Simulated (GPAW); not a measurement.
# Where the electrons go in MnS

MnS, cubic, space group Fm3̄m (No. 225), with a = 5.041 Å. The map shows the electron density less that of free, spherical, neutral atoms set at the same places, in a plane through a Mn atom and its nearest S neighbour. It comes from a density by PBE in GPAW (a 450 eV cutoff and 6 × 6 × 6 k-points). The cell and the atoms were relaxed with PBE first. The run is spin-polarised and started ferromagnetic. Red marks more electrons than in the free atoms, blue fewer; grey discs hide the 0.65 Å about each nucleus in or near the plane.

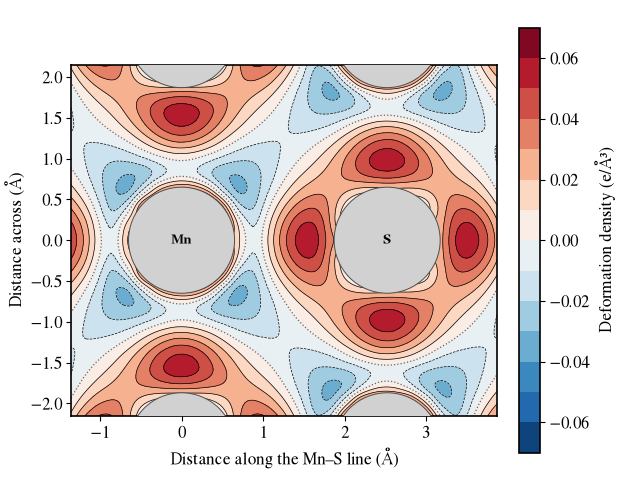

Mn and S are 2.52 Å apart. Along the line between them the deformation density peaks 0.94 Å from S, at 0.061 e/Å³; halfway it is 0.041 e/Å³. Summed over the region nearest to each atom, the charges are S −0.16 e and Mn +0.16 e (positive: electrons lost).

Values given without a source come from calculations.

Measured cost: 6 s on 4 MPI ranks of Arm Neoverse V2, shared host (GPAW, SCF and density, PBE, spin-polarised, MnS, 2 atoms, k-mesh 6×6×6, cutoff 450 eV).
